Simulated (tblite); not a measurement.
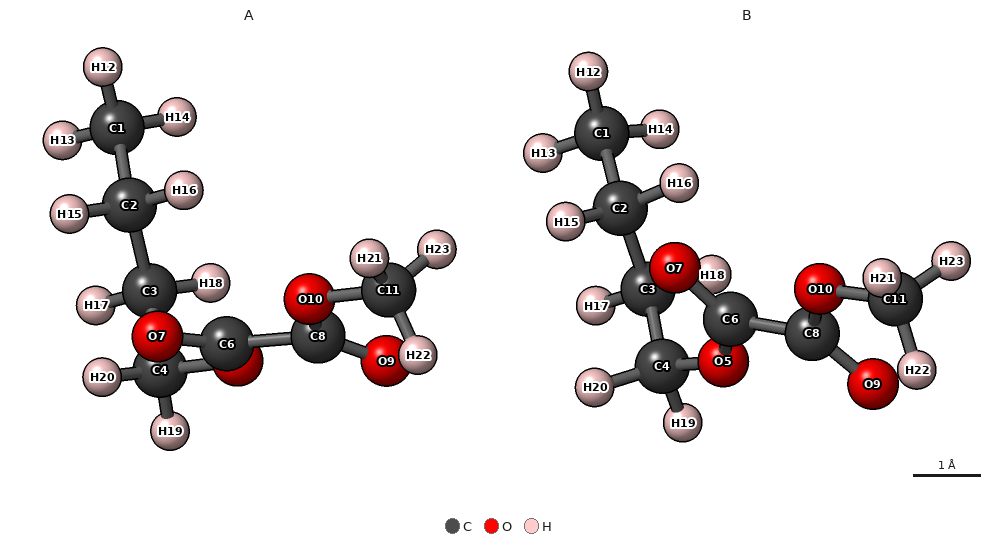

Two geometries of C7H12O4, drawn at one scale. One is the start of a relaxation, the other its converged end. Style: ball-and-stick. Shown from a free direction.

Level of theory: GFN2-xTB geometry optimisation, gas phase (tblite). 

Which geometry has the lower energy?

Structure A is the relaxed one. The largest move after the best rigid fit is that of O7, 1.08 Å. By element the largest moves are O 1.08 Å, H 0.49 Å, C 0.38 Å. Some distances before and after: C8–O10 1.391 → 1.323 Å, C4–O5 1.367 → 1.431 Å, C6–C8 1.491 → 1.543 Å, C3–H17 1.144 → 1.092 Å. Bond angles that change, for instance: C4–O5–C6 136.5° → 118.2°, C3–C4–O5 119.9° → 110.7°, C6–C8–O10 118.1° → 110.4°. Groups turn about C4–O5 by about 40°. After 136 geometry steps the energy has fallen by 120.8 kJ/mol.

Cost: the GFN2-xTB geometry optimisation behind this (23 atoms in its input) took 1.2 s (wall time) on one thread of Arm Neoverse V1, with a peak memory of 0.18 GiB. The host was shared, so the time is rough.
